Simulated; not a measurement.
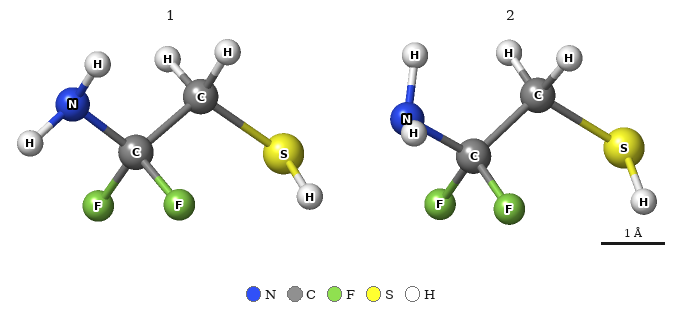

Two geometries of C2H5F2NS, drawn at one scale. One is the start of a relaxation, the other its converged end. A ball-and-stick model, seen at a tilt.

Level of theory: RKS PBE-D4/def2-SVP. Settings: no spin polarisation; force threshold 0.015 eV/Å; at most 40 steps.

Q: Which one is relaxed?

A: Structure 1 is the relaxed one. The run was meant to prepare an end point of a later path (inversion) calculation, from a guessed geometry; whether the relaxed structure still is that end point isn't judged here. The largest move after the best rigid fit is that of an H atom, 0.88 Å. By element the largest moves are H 0.88 Å, N 0.25 Å, F 0.19 Å, S 0.11 Å, C 0.08 Å. Near-neighbour distances that change, for instance: C–F 1.331 → 1.406 Å, H–N 0.957 → 1.027 Å, C–H 1.058 → 1.107 Å, C–H 1.148 → 1.110 Å. Among the angles between lasting bonds that change: N–C–F 105.2° → 112.5°, S–C–H 105.0° → 110.8°, C–N–H 106.5° → 111.4°. Among other motions, groups turn about C–N by about 65°. Over 13 accepted moves (14 points after the start) the energy falls by 12.6 kcal/mol. Largest force component: 3.7 eV/Å at the start, 0.0068 eV/Å at the end. The line search rejected the trial step at point 3 of the run, counted from 0. Cost: 39 s on 2 threads of Arm Neoverse V2 (shared host), peak memory 0.15 GiB.
